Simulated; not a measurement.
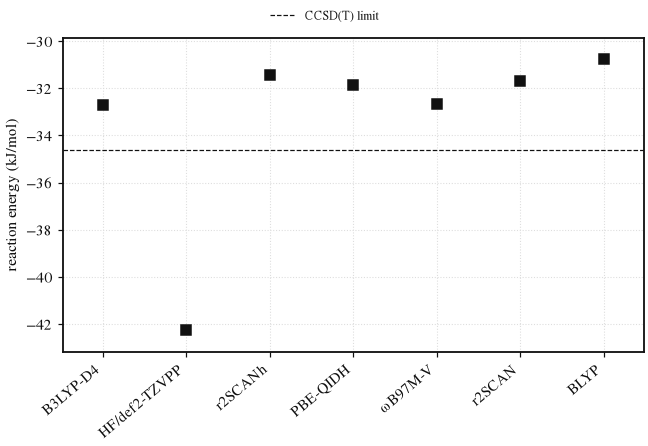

Electronic reaction energy of SnSiNH₇ (N[SiH2][SnH3]) + CH₄S (CS) → CH₆SSn (C[S][SnH3]) + SiNH₅ (N[SiH3]) (SMILES in brackets) at several levels (functionals in def2-TZVPP unless a basis is named), isolated molecules at PBE0-D4 triple-zeta geometries, minima by their frequencies, no zero-point or thermal terms. The line is frozen-core CCSD(T) at the basis limit (MP2 extrapolated from triple and quadruple zeta, plus CCSD(T) less MP2 in a smaller set). PBE-QIDH holds a correlation term that converges slowly with the basis, so part of the distance to the limit is basis error. No dispersion term is added to r2SCANh, PBE-QIDH, r2SCAN and BLYP. Core potentials past Kr.

Question: What range do the values span, the line included?

Answer: From −42.3 kJ/mol (HF/def2-TZVPP) to −30.8 kJ/mol (BLYP).

Question: What do zero-point energy and temperature add?

Answer: Zero-point change 0.3 kJ/mol; at 298.15 K and 1 bar the CCSD(T) limit plus thermal terms gives an enthalpy of reaction of −35.0 and a free energy of −34.0 kJ/mol (harmonic PBE0-D4 modes, ideal gas).

Known limits of this run: outer-core shells are correlated without core-valence functions, which makes the correlated values less sure; spin-orbit coupling is left out, and with Sn it can shift these values.
